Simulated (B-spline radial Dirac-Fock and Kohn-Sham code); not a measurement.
Neutral Rn. Computed with a B-spline radial atomic code: Dirac partial waves in the static Dirac–Fock field with Furness–McCarthy exchange, no polarisation or absorption.

Predict the main features of the following plot. A map of the Sherman function for elastic electron scattering over angle and energy (one row an energy, not to scale).

The largest polarisation on this grid is S = 0.94 at 1.00 keV and 100°. At the highest energy, 300 keV, the extreme is −0.52 near 140°. The model is rough under about 200 eV.

The computed plot:

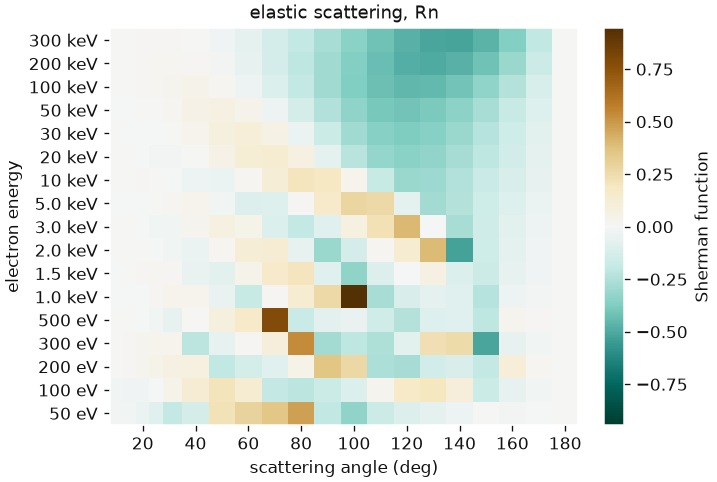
